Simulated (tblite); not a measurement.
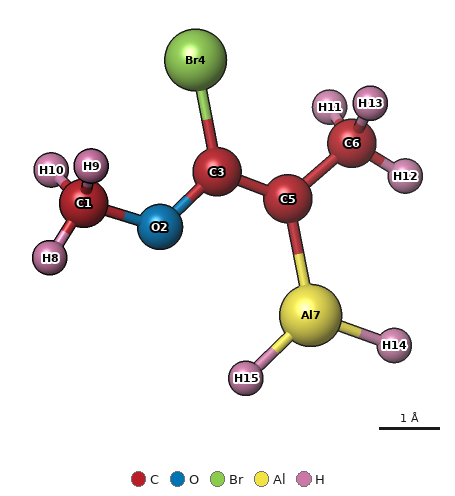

**Figure 1.** The structure as given in the input (ball-and-stick view, seen at a tilt; atoms are numbered from 1 in the order of the input). Sticks mark near contacts.

# Geometry relaxation of C₄H₈AlBrO (part 1 of 3)

C₄H₈AlBrO, computed with GFN2-xTB geometry optimisation, gas phase (tblite 0.8.0).

It belongs to a series of runs on one base structure; here: H on C replaced by Br.

## Input
```
{"job": {"kind": "relax", "xc": "GFN2-xTB", "basis": "xTB"}, "charge": 0, "multiplicity": 1}
C      2.748600     0.189000     0.505600
O      1.365100     0.490900     0.256000
C      0.353500    -0.463900     0.393700
Br     0.767400    -2.263000     0.905200
C     -0.927400    -0.097500     0.150600
C     -2.069400    -1.071100     0.258900
Al    -1.372000     1.775800    -0.401900
H      3.349000     1.112600     0.343700
H      2.884700    -0.144200     1.557800
H      3.084700    -0.598800    -0.187700
H     -1.917300    -1.916900    -0.445200
H     -3.039500    -0.593400     0.021700
H     -2.127900    -1.458500     1.309900
H     -2.886400     2.176200    -0.687900
H     -0.217400     2.870700    -0.542000
```

The first line tells a small driver script what to run in tblite; the rest is the geometry in Å.

Hardware: 1 CPU thread, shared host.

Launch command:
```bash
OMP_NUM_THREADS=1 python <driver script> task.json out
```

## Output
```
step      E/eV     max force
  0    -593.77761    1.435
  1    -593.85880    0.729
  2    -593.91009    0.541
  3    -593.93290    0.444
  4    -593.95797    0.335
  5    -593.96815    0.226
  6    -593.97734    0.219
  7    -593.98380    0.216
  8    -593.98932    0.209
  9    -593.99301    0.184
 10    -593.99626    0.164
 11    -593.99972    0.221
 12    -594.00342    0.193
 13    -594.00605    0.140
 14    -594.00747    0.106
 15    -594.00851    0.093
 16    -594.00979    0.135
 17    -594.01138    0.160
 18    -594.01299    0.123
 19    -594.01436    0.092
 20    -594.01572    0.107
 21    -594.01762    0.149
 22    -594.02045    0.219
 23    -594.02414    0.217
 24    -594.02835    0.168
 25    -594.03374    0.234
 26    -594.04260    0.340
 27    -594.05785    0.600
 28    -594.08135    0.746
 29    -594.10668    0.559
 30    -594.12192    0.336
 31    -594.13094    0.289
 32    -594.13548    0.350
 33    -594.14116    0.271
 34    -594.14698    0.151
 35    -594.15086    0.090
 36    -594.15265    0.082
 37    -594.15357    0.074
 38    -594.15427    0.057
 39    -594.15492    0.056
 40    -594.15534    0.043
 41    -594.15558    0.029
 42    -594.15570    0.021
 43    -594.15579    0.024
 44    -594.15584    0.018
 45    -594.15587    0.009
```

## Trajectory as extended XYZ (Å, eV, eV/Å), 46 frames, from step=0 to step=45
```
15
Properties=species:S:1:pos:R:3:forces:R:3 step=0 energy=-593.77761
C     2.7486    0.1890    0.5056   -0.4990  -0.0640   0.1830
O     1.3651    0.4909    0.2560   -0.3050  -0.8660   0.2430
C     0.3535   -0.4639    0.3937   -0.1220   1.3740  -0.3940
Br    0.7674   -2.2630    0.9052    0.3520   0.0970   0.0190
C    -0.9274   -0.0975    0.1506    0.7340   0.1040   0.0010
C    -2.0694   -1.0711    0.2589   -0.0730  -0.5910   0.4290
Al   -1.3720    1.7758   -0.4019    0.4040   0.2590   0.0190
H     3.3490    1.1126    0.3437   -0.7080  -0.5780   0.0250
H     2.8847   -0.1442    1.5578   -0.0350   0.1060  -0.5260
H     3.0847   -0.5988   -0.1877    0.0120   0.1870   0.2300
H    -1.9173   -1.9169   -0.4452   -0.1710   0.3460   0.5120
H    -3.0395   -0.5934    0.0217    0.4690  -0.0300   0.0490
H    -2.1279   -1.4585    1.3099   -0.0350   0.1010  -0.8790
H    -2.8864    2.1762   -0.6879    0.4410  -0.1690   0.0870
H    -0.2174    2.8707   -0.5420   -0.4640  -0.2750   0.0040
15
Properties=species:S:1:pos:R:3:forces:R:3 step=1 energy=-593.85880
C     2.7414    0.1881    0.5083   -0.4300  -0.2250   0.0150
O     1.3607    0.4785    0.2595   -0.0900  -0.2810   0.1120
C     0.3518   -0.4443    0.3880    0.3050   0.5640  -0.1250
Br    0.7724   -2.2616    0.9054    0.3210   0.1300   0.0080
C    -0.9169   -0.0960    0.1506   -0.2660   0.1810  -0.1120
C    -2.0705   -1.0796    0.2651    0.2110   0.0260   0.0600
Al   -1.3663    1.7795   -0.4016    0.2890   0.1170   0.0370
H     3.3389    1.1043    0.3441   -0.6270  -0.3710  -0.0040
H     2.8842   -0.1427    1.5503   -0.0270   0.0220  -0.2630
H     3.0848   -0.5961   -0.1844    0.0040   0.1340   0.1970
H    -1.9197   -1.9120   -0.4379   -0.1140   0.1190   0.3250
H    -3.0328   -0.5938    0.0224    0.4010  -0.0070   0.0490
H    -2.1284   -1.4571    1.2974   -0.0430  -0.0650  -0.3780
H    -2.8801    2.1738   -0.6867    0.4290  -0.1540   0.0830
H    -0.2240    2.8668   -0.5420   -0.3610  -0.1890  -0.0040
15
Properties=species:S:1:pos:R:3:forces:R:3 step=2 energy=-593.91009
C     2.7272    0.1820    0.5098   -0.2290  -0.2150  -0.0950
O     1.3565    0.4658    0.2639    0.2250   0.4640  -0.0610
C     0.3588   -0.4210    0.3823   -0.4710  -0.2190  -0.0020
Br    0.7829   -2.2577    0.9058    0.2650   0.1730  -0.0090
C    -0.9190   -0.0907    0.1477   -0.0150   0.1480  -0.0500
C    -2.0656   -1.0827    0.2694    0.2470   0.4190  -0.2360
Al   -1.3563    1.7841   -0.4005    0.0860  -0.0680   0.0500
H     3.3183    1.0911    0.3441   -0.4720  -0.0940  -0.0450
H     2.8833   -0.1414    1.5402   -0.0330  -0.1070   0.0880
H     3.0850   -0.5915   -0.1779    0.0040  -0.0530   0.0530
H    -1.9237   -1.9067   -0.4263   -0.0140  -0.1480   0.0540
H    -3.0196   -0.5942    0.0240    0.2260   0.0600   0.0210
H    -2.1298   -1.4581    1.2821   -0.0270  -0.2120   0.1830
H    -2.8663    2.1688   -0.6840    0.3800  -0.1150   0.0700
H    -0.2362    2.8602   -0.5421   -0.1720  -0.0350  -0.0180
15
Properties=species:S:1:pos:R:3:forces:R:3 step=3 energy=-593.93290
C     2.7184    0.1766    0.5091   -0.0820  -0.1610  -0.0330
O     1.3582    0.4678    0.2647   -0.0820   0.4250  -0.0990
C     0.3527   -0.4149    0.3797   -0.0040  -0.3060   0.0750
Br    0.7910   -2.2535    0.9058    0.2140   0.1980  -0.0230
C    -0.9180   -0.0866    0.1461   -0.2560   0.1570  -0.0780
C    -2.0604   -1.0782    0.2677    0.2080   0.2930  -0.1170
Al   -1.3512    1.7849   -0.3994    0.0270  -0.0920   0.0420
H     3.3032    1.0845    0.3435   -0.3470   0.0320  -0.0610
H     2.8824   -0.1426    1.5376   -0.0520  -0.1430   0.1660
H     3.0852   -0.5906   -0.1747    0.0000  -0.1610  -0.0390
H    -1.9255   -1.9068   -0.4210    0.0350  -0.1650  -0.0270
H    -3.0111   -0.5934    0.0248    0.0870   0.1340  -0.0190
H    -2.1306   -1.4616    1.2787    0.0100  -0.1510   0.1760
H    -2.8552    2.1651   -0.6819    0.3180  -0.1020   0.0610
H    -0.2435    2.8571   -0.5424   -0.0760   0.0410  -0.0240
15
Properties=species:S:1:pos:R:3:forces:R:3 step=4 energy=-593.95797
C     2.7057    0.1670    0.5087    0.0220  -0.0270   0.0270
O     1.3553    0.4766    0.2640   -0.2670   0.1870  -0.0770
C     0.3479   -0.4107    0.3776    0.1160  -0.1960   0.0610
Br    0.8060   -2.2438    0.9052    0.1340   0.2270  -0.0410
C    -0.9214   -0.0779    0.1424   -0.0150  -0.0050  -0.0010
C    -2.0502   -1.0692    0.2655   -0.0180  -0.0670   0.0470
Al   -1.3437    1.7845   -0.3971   -0.0090  -0.0790   0.0240
H     3.2764    1.0766    0.3413   -0.1320   0.1780  -0.0690
H     2.8800   -0.1471    1.5371   -0.1070  -0.1550   0.1760
H     3.0853   -0.5934   -0.1717   -0.0580  -0.2330  -0.1080
H    -1.9270   -1.9097   -0.4143    0.0900  -0.0790  -0.0660
H    -2.9987   -0.5890    0.0253   -0.0620   0.1880  -0.0550
H    -2.1313   -1.4683    1.2758    0.0730  -0.0150   0.0760
H    -2.8341    2.1581   -0.6779    0.1750  -0.0690   0.0380
H    -0.2546    2.8542   -0.5433    0.0580   0.1450  -0.0320
15
Properties=species:S:1:pos:R:3:forces:R:3 step=5 energy=-593.96815
C     2.7004    0.1625    0.5088    0.0090   0.0460   0.0250
O     1.3502    0.4834    0.2624   -0.1810  -0.0150  -0.0220
C     0.3463   -0.4119    0.3775    0.1510  -0.0590   0.0310
Br    0.8147   -2.2357    0.9043    0.1070   0.1960  -0.0360
C    -0.9216   -0.0747    0.1410    0.0240  -0.1280   0.0390
C    -2.0466   -1.0668    0.2652   -0.1180  -0.1680   0.0700
Al   -1.3406    1.7830   -0.3957    0.0420  -0.0430   0.0150
H     3.2628    1.0763    0.3392   -0.0540   0.1630  -0.0530
H     2.8770   -0.1516    1.5398   -0.1430  -0.1170   0.0850
H     3.0843   -0.5985   -0.1722   -0.1190  -0.1700  -0.0690
H    -1.9260   -1.9121   -0.4125    0.0920  -0.0120  -0.0530
H    -2.9944   -0.5840    0.0246   -0.0610   0.1550  -0.0470
H    -2.1303   -1.4713    1.2759    0.0850   0.0430   0.0220
H    -2.8222    2.1539   -0.6755    0.0790  -0.0510   0.0240
H    -0.2582    2.8554   -0.5443    0.0880   0.1600  -0.0310
15
Properties=species:S:1:pos:R:3:forces:R:3 step=6 energy=-593.97734
C     2.6953    0.1594    0.5091   -0.0090   0.0810   0.0020
O     1.3435    0.4892    0.2608   -0.0040  -0.1480   0.0280
C     0.3467   -0.4143    0.3779    0.0660   0.0550  -0.0060
Br    0.8249   -2.2244    0.9027    0.0950   0.1040  -0.0150
C    -0.9213   -0.0749    0.1408    0.0380  -0.2050   0.0640
C    -2.0457   -1.0674    0.2657   -0.1420  -0.1610   0.0450
Al   -1.3366    1.7808   -0.3941    0.1260  -0.0130   0.0140
H     3.2491    1.0790    0.3362   -0.0020   0.0890  -0.0220
H     2.8712   -0.1579    1.5436   -0.1660  -0.0500  -0.0470
H     3.0806   -0.6061   -0.1737   -0.1830  -0.0430   0.0130
H    -1.9234   -1.9145   -0.4118    0.0650   0.0330  -0.0340
H    -2.9913   -0.5765    0.0231   -0.0240   0.0800  -0.0230
H    -2.1277   -1.4734    1.2768    0.0650   0.0660  -0.0020
H    -2.8099    2.1491   -0.6729   -0.0160  -0.0330   0.0080
H    -0.2599    2.8598   -0.5458    0.0890   0.1460  -0.0250
15
Properties=species:S:1:pos:R:3:forces:R:3 step=7 energy=-593.98380
C     2.6918    0.1586    0.5091   -0.0220   0.0720  -0.0150
O     1.3392    0.4914    0.2600    0.0950  -0.1430   0.0360
C     0.3478   -0.4158    0.3783   -0.0150   0.0760  -0.0190
Br    0.8340   -2.2147    0.9014    0.0950  -0.0060   0.0130
C    -0.9208   -0.0789    0.1418    0.0110  -0.1670   0.0520
C    -2.0475   -1.0701    0.2664   -0.0920  -0.0880   0.0060
Al   -1.3313    1.7788   -0.3927    0.1750  -0.0030   0.0150
H     3.2396    1.0828    0.3338    0.0250   0.0120   0.0050
H     2.8640   -0.1634    1.5456   -0.1550   0.0070  -0.1250
H     3.0744   -0.6122   -0.1744   -0.1980   0.0550   0.0650
H    -1.9203   -1.9159   -0.4123    0.0230   0.0390  -0.0210
H    -2.9896   -0.5698    0.0217    0.0110   0.0050   0.0000
H    -2.1247   -1.4738    1.2780    0.0260   0.0520   0.0020
H    -2.8017    2.1451   -0.6709   -0.0550  -0.0260   0.0020
H    -0.2592    2.8658   -0.5473    0.0760   0.1140  -0.0180
15
Properties=species:S:1:pos:R:3:forces:R:3 step=8 energy=-593.98932
C     2.6885    0.1592    0.5089   -0.0370   0.0470  -0.0270
O     1.3368    0.4913    0.2598    0.0930  -0.0460   0.0120
C     0.3488   -0.4166    0.3785   -0.0690   0.0330  -0.0130
Br    0.8438   -2.2064    0.9005    0.0940  -0.1130   0.0400
C    -0.9207   -0.0852    0.1435   -0.0130  -0.0580   0.0200
C    -2.0505   -1.0739    0.2671   -0.0100   0.0020  -0.0240
Al   -1.3234    1.7768   -0.3911    0.1710   0.0070   0.0120
H     3.2319    1.0867    0.3317    0.0470  -0.0490   0.0260
H     2.8545   -0.1682    1.5452   -0.1160   0.0480  -0.1350
H     3.0650   -0.6166   -0.1740   -0.1650   0.1060   0.0730
H    -1.9170   -1.9166   -0.4134   -0.0240   0.0200  -0.0130
H    -2.9883   -0.5637    0.0203    0.0320  -0.0610   0.0200
H    -2.1216   -1.4733    1.2796   -0.0210   0.0190   0.0130
H    -2.7955    2.1411   -0.6691   -0.0430  -0.0300   0.0050
H    -0.2568    2.8735   -0.5490    0.0610   0.0750  -0.0100
15
Properties=species:S:1:pos:R:3:forces:R:3 step=9 energy=-593.99301
C     2.6859    0.1606    0.5084   -0.0520   0.0320  -0.0280
O     1.3361    0.4906    0.2596    0.0070   0.0520  -0.0220
C     0.3490   -0.4168    0.3786   -0.0590  -0.0250   0.0030
Br    0.8521   -2.2030    0.9007    0.0810  -0.1570   0.0500
C    -0.9212   -0.0903    0.1450   -0.0160   0.0340  -0.0070
C    -2.0527   -1.0766    0.2674    0.0500   0.0490  -0.0250
Al   -1.3152    1.7755   -0.3899    0.1220   0.0220   0.0030
H     3.2281    1.0886    0.3307    0.0630  -0.0660   0.0330
H     2.8461   -0.1706    1.5427   -0.0710   0.0590  -0.0810
H     3.0558   -0.6179   -0.1726   -0.1050   0.0920   0.0330
H    -1.9153   -1.9168   -0.4145   -0.0520  -0.0020  -0.0080
H    -2.9870   -0.5607    0.0198    0.0250  -0.0890   0.0250
H    -2.1200   -1.4725    1.2808   -0.0500  -0.0060   0.0150
H    -2.7922    2.1378   -0.6678    0.0040  -0.0400   0.0130
H    -0.2538    2.8802   -0.5504    0.0540   0.0460  -0.0030
15
Properties=species:S:1:pos:R:3:forces:R:3 step=10 energy=-593.99626
C     2.6827    0.1626    0.5074   -0.0670   0.0290  -0.0230
O     1.3349    0.4908    0.2590   -0.0960   0.1170  -0.0480
C     0.3485   -0.4174    0.3788   -0.0170  -0.0690   0.0190
Br    0.8605   -2.2034    0.9018    0.0550  -0.1480   0.0440
C    -0.9217   -0.0940    0.1460   -0.0020   0.0820  -0.0220
C    -2.0537   -1.0784    0.2674    0.0760   0.0570  -0.0100
Al   -1.3059    1.7750   -0.3888    0.0550   0.0430  -0.0090
H     3.2263    1.0890    0.3306    0.0750  -0.0540   0.0290
H     2.8376   -0.1714    1.5392   -0.0300   0.0550  -0.0010
H     3.0460   -0.6173   -0.1711   -0.0390   0.0470  -0.0280
H    -1.9149   -1.9169   -0.4156   -0.0630  -0.0180  -0.0020
H    -2.9857   -0.5600    0.0197    0.0020  -0.0910   0.0220
H    -2.1195   -1.4718    1.2819   -0.0610  -0.0220   0.0040
H    -2.7892    2.1342   -0.6664    0.0620  -0.0500   0.0220
H    -0.2502    2.8868   -0.5515    0.0510   0.0230   0.0020
15
Properties=species:S:1:pos:R:3:forces:R:3 step=11 energy=-593.99972
C     2.6777    0.1654    0.5061   -0.0760   0.0280  -0.0140
O     1.3317    0.4929    0.2575   -0.1660   0.1350  -0.0570
C     0.3477   -0.4189    0.3792    0.0310  -0.0840   0.0270
Br    0.8707   -2.2064    0.9039    0.0150  -0.0950   0.0260
C    -0.9220   -0.0965    0.1469    0.0170   0.0810  -0.0230
C    -2.0535   -1.0795    0.2674    0.0660   0.0350   0.0100
Al   -1.2949    1.7756   -0.3879   -0.0090   0.0590  -0.0190
H     3.2257    1.0883    0.3310    0.0770  -0.0260   0.0200
H     2.8278   -0.1711    1.5353    0.0010   0.0470   0.0740
H     3.0347   -0.6158   -0.1700    0.0180  -0.0020  -0.0880
H    -1.9157   -1.9172   -0.4167   -0.0590  -0.0240   0.0080
H    -2.9842   -0.5609    0.0201   -0.0280  -0.0740   0.0130
H    -2.1202   -1.4714    1.2829   -0.0560  -0.0300  -0.0130
H    -2.7847    2.1293   -0.6644    0.1140  -0.0560   0.0300
H    -0.2453    2.8942   -0.5528    0.0510   0.0040   0.0060
15
Properties=species:S:1:pos:R:3:forces:R:3 step=12 energy=-594.00342
C     2.6702    0.1692    0.5042   -0.0610   0.0220  -0.0040
O     1.3253    0.4976    0.2549   -0.1600   0.0990  -0.0420
C     0.3470   -0.4217    0.3800    0.0600  -0.0630   0.0220
Br    0.8827   -2.2116    0.9067   -0.0340  -0.0120  -0.0010
C    -0.9217   -0.0983    0.1475    0.0280   0.0360  -0.0130
C    -2.0522   -1.0801    0.2676    0.0210  -0.0020   0.0240
Al   -1.2821    1.7774   -0.3872   -0.0480   0.0580  -0.0200
H     3.2264    1.0868    0.3318    0.0610   0.0030   0.0070
H     2.8165   -0.1698    1.5321    0.0150   0.0460   0.1110
H     3.0220   -0.6139   -0.1704    0.0520  -0.0250  -0.1200
H    -1.9178   -1.9179   -0.4176   -0.0400  -0.0210   0.0220
H    -2.9828   -0.5635    0.0209   -0.0540  -0.0440   0.0030
H    -2.1220   -1.4716    1.2836   -0.0380  -0.0310  -0.0300
H    -2.7771    2.1225   -0.6616    0.1460  -0.0520   0.0310
H    -0.2387    2.9029   -0.5540    0.0510  -0.0140   0.0100
15
Properties=species:S:1:pos:R:3:forces:R:3 step=13 energy=-594.00605
C     2.6632    0.1724    0.5025   -0.0230   0.0110   0.0020
O     1.3184    0.5028    0.2523   -0.0760   0.0310  -0.0100
C     0.3469   -0.4248    0.3809    0.0450  -0.0170   0.0070
Br    0.8913   -2.2158    0.9089   -0.0660   0.0540  -0.0210
C    -0.9209   -0.0992    0.1478    0.0150  -0.0190  -0.0010
C    -2.0509   -1.0805    0.2679   -0.0290  -0.0270   0.0200
Al   -1.2728    1.7799   -0.3870   -0.0330   0.0290  -0.0090
H     3.2278    1.0855    0.3327    0.0300   0.0140  -0.0020
H     2.8079   -0.1678    1.5313    0.0080   0.0520   0.0830
H     3.0129   -0.6125   -0.1726    0.0450  -0.0040  -0.1000
H    -1.9202   -1.9187   -0.4177   -0.0190  -0.0150   0.0280
H    -2.9825   -0.5664    0.0216   -0.0610  -0.0180  -0.0040
H    -2.1242   -1.4724    1.2836   -0.0170  -0.0290  -0.0310
H    -2.7685    2.1163   -0.6588    0.1330  -0.0370   0.0250
H    -0.2328    2.9091   -0.5548    0.0490  -0.0240   0.0120
15
Properties=species:S:1:pos:R:3:forces:R:3 step=14 energy=-594.00747
C     2.6593    0.1741    0.5016    0.0120   0.0020   0.0020
O     1.3140    0.5061    0.2508    0.0100  -0.0170   0.0130
C     0.3472   -0.4266    0.3814    0.0060   0.0170  -0.0070
Br    0.8942   -2.2171    0.9096   -0.0710   0.0740  -0.0270
C    -0.9203   -0.0998    0.1478   -0.0090  -0.0420   0.0050
C    -2.0506   -1.0808    0.2682   -0.0530  -0.0290   0.0070
Al   -1.2688    1.7816   -0.3871    0.0150  -0.0080   0.0060
H     3.2291    1.0848    0.3331    0.0020   0.0110  -0.0060
H     2.8040   -0.1655    1.5323   -0.0050   0.0560   0.0290
H     3.0094   -0.6115   -0.1754    0.0200   0.0310  -0.0550
H    -1.9219   -1.9195   -0.4172   -0.0070  -0.0140   0.0250
H    -2.9834   -0.5684    0.0219   -0.0510  -0.0070  -0.0040
H    -2.1258   -1.4735    1.2831   -0.0060  -0.0280  -0.0170
H    -2.7618    2.1126   -0.6569    0.0930  -0.0210   0.0160
H    -0.2290    2.9116   -0.5549    0.0450  -0.0260   0.0120
```

Timing: the GFN2-xTB geometry optimisation behind this (15 atoms in its input) took 0.36 s (wall time) on one thread of Arm Neoverse V1, with a peak memory of 0.18 GiB. The machine was shared with other jobs, which can slow a run.
